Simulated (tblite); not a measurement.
**Geometry relaxation of C₄H₁₂AsNSi₂ (part 3 of 3)**

The same run, continued: C₄H₁₂AsNSi₂, SMILES C#C[Si@@H]([AsH2])[SiH2]N(C)C; GFN2-xTB geometry optimisation, gas phase (tblite 0.8.0). It belongs to a series of runs on one base structure; here: H on Si replaced by ethynyl.

Geometry of the input (Å):
```
C  3.2430  -2.2936  -1.0751
C  2.6853  -1.3633  -0.5183
Si 1.8684  0.0142  0.3312
As 2.0797  1.9060  -1.0202
Si -0.2652  -0.5584  0.6495
N  -1.3503  0.0318  -0.6380
C  -2.4661  -0.8841  -0.7089
C  -1.8836  1.3526  -0.3593
H  3.7175  -3.1223  -1.5685
H  2.4761  0.3329  1.6274
H  1.7635  3.1369  -0.1133
H  3.5862  1.9856  -1.4190
H  -0.3632  -2.0400  0.6364
H  -0.7118  -0.1304  1.9722
H  -2.3694  -1.7114  0.0233
H  -2.5012  -1.3506  -1.7187
H  -3.4338  -0.3830  -0.4690
H  -1.6838  2.0526  -1.2112
H  -1.4098  1.7276  0.5828
H  -2.9867  1.3075  -0.2353
```

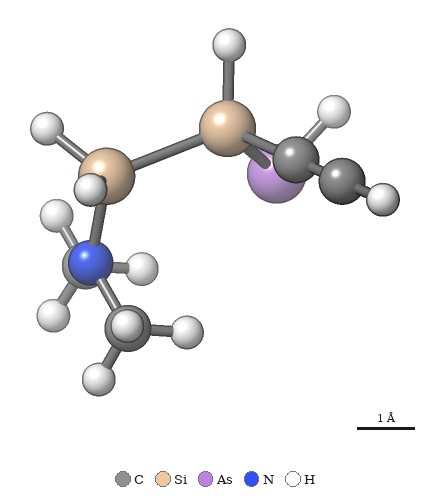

**Figure 1.** The geometry at step 140 of the log (ball-and-stick view, seen at a tilt).

Trajectory as extended XYZ, continued
```
20
Properties=species:S:1:pos:R:3:forces:R:3 step=111 energy=-635.65707
C     3.1216   -2.3458   -1.2492   -0.0090  -0.0070  -0.0020
C     2.5523   -1.4424   -0.6946   -0.0120   0.0560   0.0290
Si    1.7598   -0.0104    0.1926    0.0150   0.0100   0.0850
As    1.6889    1.7811   -1.3303    0.0720   0.0250  -0.0450
Si   -0.3288   -0.5402    1.0965   -0.0060   0.0150  -0.0240
N    -1.6825   -0.0293    0.1430   -0.0050   0.0180   0.0110
C    -2.2586   -0.8798   -0.8661    0.0100   0.0240   0.0060
C    -1.7900    1.3636   -0.1892   -0.0110  -0.0100  -0.0060
H     3.6148   -3.1440   -1.7267   -0.0160  -0.0060  -0.0240
H     2.7320    0.2469    1.2861   -0.0180  -0.0020  -0.0160
H     1.2847    2.7562   -0.2556    0.0100  -0.0550   0.0270
H     3.1279    2.1417   -1.0842   -0.0460  -0.0190  -0.0290
H    -0.5694   -1.9685    1.3002    0.0000  -0.0270   0.0020
H    -0.5292    0.1681    2.3737   -0.0060   0.0090  -0.0170
H    -2.2257   -1.9148   -0.5345    0.0100   0.0300  -0.0020
H    -1.7325   -0.8021   -1.8275    0.0330   0.0190  -0.0060
H    -3.3014   -0.5941   -1.0309   -0.0040  -0.0350   0.0080
H    -1.1689    1.6361   -1.0648   -0.0100  -0.0180  -0.0020
H    -1.4748    1.9715    0.6578    0.0200  -0.0160  -0.0010
H    -2.8253    1.6168   -0.4286   -0.0270  -0.0130   0.0060
20
Properties=species:S:1:pos:R:3:forces:R:3 step=118 energy=-635.66271
C     3.0906   -2.3427   -1.2481   -0.0120   0.0100  -0.0050
C     2.5577   -1.4274   -0.6771   -0.0130   0.0020   0.0150
Si    1.7677   -0.0010    0.2173    0.0220   0.0150   0.0490
As    1.6566    1.7831   -1.3146    0.0390  -0.0170  -0.0150
Si   -0.3287   -0.5369    1.1000   -0.0070   0.0090   0.0100
N    -1.6796   -0.0289    0.1418   -0.0190  -0.0450  -0.0070
C    -2.2311   -0.8816   -0.8799   -0.0040   0.0040   0.0040
C    -1.8023    1.3627   -0.1863   -0.0060  -0.0300   0.0010
H     3.5572   -3.1456   -1.7438   -0.0030  -0.0090  -0.0170
H     2.7404    0.2665    1.3100   -0.0390  -0.0070  -0.0410
H     1.3431    2.7488   -0.2041   -0.0070  -0.0050   0.0050
H     3.1127    2.1107   -1.1619    0.0040  -0.0060  -0.0050
H    -0.5922   -1.9629    1.3064    0.0340   0.0100   0.0130
H    -0.5225    0.1901    2.3684   -0.0260  -0.0110  -0.0130
H    -2.1869   -1.9174   -0.5554    0.0530  -0.0160   0.0100
H    -1.6931   -0.7887   -1.8350   -0.0220   0.0260   0.0270
H    -3.2808   -0.6234   -1.0488    0.0300   0.0290  -0.0240
H    -1.1822    1.6382   -1.0625   -0.0460   0.0150   0.0170
H    -1.4886    1.9674    0.6642   -0.0080   0.0040  -0.0330
H    -2.8433    1.5998   -0.4227    0.0300   0.0220   0.0080
20
Properties=species:S:1:pos:R:3:forces:R:3 step=126 energy=-635.66938
C     3.0115   -2.3688   -1.2815   -0.0130  -0.0030   0.0040
C     2.5113   -1.4512   -0.6854   -0.0050  -0.0200  -0.0020
Si    1.7631   -0.0123    0.2199    0.0160   0.0270   0.0250
As    1.6281    1.7613   -1.3173   -0.0380   0.0100  -0.0020
Si   -0.3258   -0.5028    1.1374   -0.0750  -0.0120   0.0220
N    -1.6853   -0.0350    0.1672    0.0260   0.0030  -0.0490
C    -2.1247   -0.8808   -0.9122   -0.0240   0.0250  -0.0110
C    -1.8438    1.3558   -0.1479   -0.0150   0.0150  -0.0160
H     3.4487   -3.1785   -1.7918    0.0080  -0.0190  -0.0280
H     2.7527    0.2517    1.2928    0.0060  -0.0020  -0.0050
H     1.3288    2.7094   -0.1847    0.0170   0.0170  -0.0460
H     3.0821    2.1060   -1.2110    0.0320  -0.0140   0.0340
H    -0.5943   -1.9170    1.4114    0.0360   0.0100   0.0000
H    -0.5346    0.2861    2.3628   -0.0040  -0.0070   0.0200
H    -2.0759   -1.9205   -0.5981    0.0290   0.0080  -0.0480
H    -1.5166   -0.7464   -1.8193    0.0380  -0.0270   0.0270
H    -3.1592   -0.6389   -1.1716   -0.0060  -0.0280   0.0370
H    -1.1915    1.6757   -0.9836    0.0100  -0.0170  -0.0080
H    -1.6047    1.9592    0.7251    0.0030   0.0230   0.0170
H    -2.8750    1.5576   -0.4446   -0.0420   0.0090   0.0290
20
Properties=species:S:1:pos:R:3:forces:R:3 step=133 energy=-635.67840
C     2.8919   -2.4015   -1.3233   -0.0330   0.0200   0.0390
C     2.4354   -1.4905   -0.6820   -0.0010   0.0050  -0.0440
Si    1.7440   -0.0223    0.2288    0.0190   0.0220  -0.0020
As    1.6031    1.7432   -1.3220    0.0280  -0.0040   0.0150
Si   -0.3381   -0.4509    1.1907   -0.0270   0.0000   0.0300
N    -1.6895   -0.0397    0.1818    0.0390   0.0330   0.0170
C    -1.9761   -0.8730   -0.9567    0.0110  -0.0150   0.0340
C    -1.9161    1.3494   -0.1092   -0.0210  -0.0120   0.0170
H     3.2903   -3.2144   -1.8623   -0.0100   0.0180   0.0070
H     2.7524    0.2308    1.2832    0.0470  -0.0010  -0.0010
H     1.3654    2.7062   -0.1888   -0.0140   0.0180  -0.0330
H     3.0687    2.0631   -1.2618   -0.0110  -0.0410   0.0200
H    -0.5542   -1.8587    1.5318   -0.0400  -0.0090  -0.0180
H    -0.5715    0.3837    2.3810    0.0070  -0.0170  -0.0120
H    -1.8936   -1.9183   -0.6707    0.0250  -0.0140  -0.0040
H    -1.2804   -0.6779   -1.7867   -0.0260  -0.0010  -0.0530
H    -2.9946   -0.6857   -1.3056    0.0170   0.0000  -0.0140
H    -1.2468    1.7238   -0.9073   -0.0090  -0.0100  -0.0160
H    -1.7488    1.9435    0.7860    0.0070   0.0170   0.0250
H    -2.9465    1.5000   -0.4393   -0.0070  -0.0090  -0.0060
20
Properties=species:S:1:pos:R:3:forces:R:3 step=140 energy=-635.68596
C     2.8296   -2.3961   -1.3241    0.0150   0.0080  -0.0440
C     2.4019   -1.4804   -0.6706   -0.0280   0.0530   0.0510
Si    1.7456   -0.0119    0.2697   -0.0100  -0.0430  -0.0260
As    1.6068    1.7119   -1.3208    0.0420   0.0130  -0.0200
Si   -0.3432   -0.4379    1.2200   -0.0010  -0.0110  -0.0180
N    -1.6726   -0.0386    0.1788   -0.0010   0.0110  -0.0150
C    -1.9185   -0.8688   -0.9722    0.0160   0.0160  -0.0080
C    -1.9411    1.3456   -0.1018    0.0070   0.0140   0.0100
H     3.2137   -3.1911   -1.8992   -0.0250  -0.0030   0.0380
H     2.7781    0.2357    1.3014    0.0330  -0.0070   0.0030
H     1.3841    2.7239   -0.2297   -0.0050   0.0130  -0.0060
H     3.0801    1.9941   -1.2652   -0.0240   0.0020   0.0000
H    -0.5537   -1.8503    1.5484   -0.0400  -0.0020  -0.0080
H    -0.6082    0.3900    2.4057    0.0070   0.0000   0.0040
H    -1.7748   -1.9118   -0.7037   -0.0080  -0.0170  -0.0050
H    -1.2432   -0.6263   -1.8086    0.0200   0.0170   0.0220
H    -2.9442   -0.7291   -1.3223   -0.0140  -0.0150   0.0350
H    -1.3055    1.7252   -0.9247   -0.0120   0.0190   0.0070
H    -1.7540    1.9495    0.7853   -0.0120  -0.0380  -0.0230
H    -2.9861    1.4768   -0.3985    0.0380  -0.0300   0.0030
20
Properties=species:S:1:pos:R:3:forces:R:3 step=148 energy=-635.68987
C     2.7639   -2.3937   -1.3460   -0.0050  -0.0320   0.0130
C     2.3592   -1.4863   -0.6670   -0.0120   0.0200  -0.0010
Si    1.7399   -0.0102    0.2821    0.0120  -0.0150  -0.0220
As    1.6098    1.6985   -1.3289    0.0130  -0.0050  -0.0130
Si   -0.3444   -0.4229    1.2457    0.0020  -0.0020  -0.0120
N    -1.6586   -0.0421    0.1807   -0.0060   0.0040  -0.0200
C    -1.8388   -0.8604   -0.9903    0.0130   0.0090  -0.0020
C    -1.9739    1.3343   -0.0844   -0.0050   0.0150   0.0050
H     3.1199   -3.2058   -1.9146   -0.0080   0.0100  -0.0010
H     2.8041    0.2129    1.2870    0.0100   0.0110   0.0170
H     1.3837    2.7325   -0.2594    0.0060   0.0080   0.0050
H     3.0834    1.9721   -1.2723   -0.0170   0.0130   0.0040
H    -0.5852   -1.8255    1.5959    0.0020  -0.0070  -0.0010
H    -0.6111    0.4318    2.4109    0.0010   0.0000   0.0140
H    -1.6730   -1.9037   -0.7346   -0.0050  -0.0100   0.0000
H    -1.1376   -0.5830   -1.7950   -0.0180   0.0110   0.0070
H    -2.8568   -0.7457   -1.3715    0.0130  -0.0140   0.0080
H    -1.3408    1.7566   -0.8881    0.0020  -0.0070   0.0170
H    -1.8316    1.9274    0.8166    0.0000  -0.0100  -0.0020
H    -3.0171    1.4237   -0.3989    0.0030   0.0010  -0.0160
20
Properties=species:S:1:pos:R:3:forces:R:3 step=155 energy=-635.69071
C     2.7264   -2.4080   -1.3460   -0.0030   0.0000  -0.0010
C     2.3343   -1.4892   -0.6749    0.0010   0.0070   0.0100
Si    1.7394   -0.0078    0.2808   -0.0060   0.0020  -0.0190
As    1.6069    1.7036   -1.3304    0.0060  -0.0110   0.0100
Si   -0.3440   -0.4127    1.2531    0.0060  -0.0070   0.0050
N    -1.6568   -0.0452    0.1812   -0.0050  -0.0050   0.0100
C    -1.8007   -0.8574   -0.9987    0.0090   0.0010  -0.0020
C    -1.9939    1.3276   -0.0750    0.0080   0.0040   0.0010
H     3.0743   -3.2191   -1.9202   -0.0100  -0.0110   0.0020
H     2.8116    0.2082    1.2798    0.0020   0.0050   0.0040
H     1.4032    2.7391   -0.2577   -0.0090   0.0060   0.0040
H     3.0812    1.9693   -1.2879    0.0030   0.0040  -0.0020
H    -0.5885   -1.8111    1.6199    0.0120  -0.0030  -0.0090
H    -0.6111    0.4497    2.4127   -0.0010   0.0020   0.0040
H    -1.6270   -1.9006   -0.7459    0.0070   0.0030  -0.0080
H    -1.0872   -0.5628   -1.7856    0.0000   0.0000  -0.0100
H    -2.8105   -0.7559   -1.4027   -0.0150  -0.0030   0.0130
H    -1.3516    1.7718   -0.8582    0.0130   0.0020  -0.0090
H    -1.8802    1.9108    0.8361   -0.0160  -0.0020   0.0020
H    -3.0309    1.4004   -0.4123   -0.0020   0.0050  -0.0050
20
Properties=species:S:1:pos:R:3:forces:R:3 step=163 energy=-635.69279
C     2.6884   -2.4276   -1.3302   -0.0080   0.0120  -0.0210
C     2.3307   -1.4870   -0.6700   -0.0130  -0.0010   0.0140
Si    1.7481    0.0041    0.2794    0.0230  -0.0110  -0.0020
As    1.6218    1.7072   -1.3384   -0.0140   0.0310   0.0230
Si   -0.3333   -0.4096    1.2520    0.0000  -0.0050   0.0030
N    -1.6463   -0.0445    0.1799   -0.0200  -0.0340  -0.0270
C    -1.7881   -0.8552   -1.0020    0.0210   0.0010  -0.0040
C    -1.9948    1.3256   -0.0735   -0.0040   0.0060   0.0070
H     3.0070   -3.2499   -1.9058    0.0000  -0.0070   0.0190
H     2.8234    0.2181    1.2763   -0.0040   0.0060  -0.0010
H     1.3841    2.7475   -0.2730    0.0000  -0.0220  -0.0190
H     3.0903    1.9987   -1.2737    0.0050  -0.0040   0.0010
H    -0.5627   -1.8171    1.5978    0.0080   0.0220   0.0010
H    -0.6121    0.4410    2.4183    0.0050  -0.0100  -0.0050
H    -1.5727   -1.8929   -0.7598    0.0010  -0.0040  -0.0030
H    -1.1005   -0.5339   -1.8029   -0.0290   0.0020   0.0160
H    -2.8111   -0.7875   -1.3808    0.0150   0.0080  -0.0020
H    -1.3269    1.7916   -0.8229   -0.0080  -0.0040  -0.0020
H    -1.9323    1.8963    0.8502    0.0060   0.0110   0.0050
H    -3.0182    1.3857   -0.4531    0.0150   0.0030  -0.0020
20
Properties=species:S:1:pos:R:3:forces:R:3 step=170 energy=-635.69341
C     2.6597   -2.4293   -1.3306   -0.0010  -0.0030   0.0000
C     2.3148   -1.4877   -0.6652   -0.0030   0.0050  -0.0020
Si    1.7491    0.0109    0.2811    0.0010   0.0000   0.0050
As    1.6167    1.7148   -1.3348   -0.0070   0.0000  -0.0030
Si   -0.3315   -0.4053    1.2555    0.0010  -0.0010   0.0000
N    -1.6461   -0.0504    0.1806    0.0010   0.0010   0.0010
C    -1.7695   -0.8539   -1.0078    0.0000  -0.0010   0.0000
C    -2.0007    1.3195   -0.0698    0.0010  -0.0020  -0.0030
H     2.9694   -3.2602   -1.8985   -0.0020  -0.0040   0.0030
H     2.8299    0.2250    1.2718   -0.0050   0.0010   0.0000
H     1.3987    2.7532   -0.2668    0.0000   0.0010   0.0000
H     3.0887    1.9927   -1.2885    0.0020   0.0030   0.0050
H    -0.5522   -1.8128    1.6029    0.0030   0.0010   0.0020
H    -0.6170    0.4407    2.4229    0.0040   0.0000  -0.0060
H    -1.5331   -1.8893   -0.7755    0.0000   0.0000   0.0000
H    -1.0899   -0.5099   -1.8047    0.0010   0.0000  -0.0020
H    -2.7929   -0.8030   -1.3875   -0.0010   0.0030  -0.0030
H    -1.3267    1.7925   -0.8092    0.0010   0.0020  -0.0030
H    -1.9538    1.8880    0.8563    0.0060  -0.0050   0.0020
H    -3.0184    1.3752   -0.4641   -0.0020  -0.0010   0.0050
```

Summary

| quantity | value |
| --- | --- |
| outcome | converged |
| total energy | −635.6934 eV |
| hardware | 1 CPU thread, shared host |
| wall time | 7.1 s |
| peak memory | 0.18 GiB |

Hardware: one thread of Intel Xeon at 2.5 GHz. The machine was shared with other jobs.
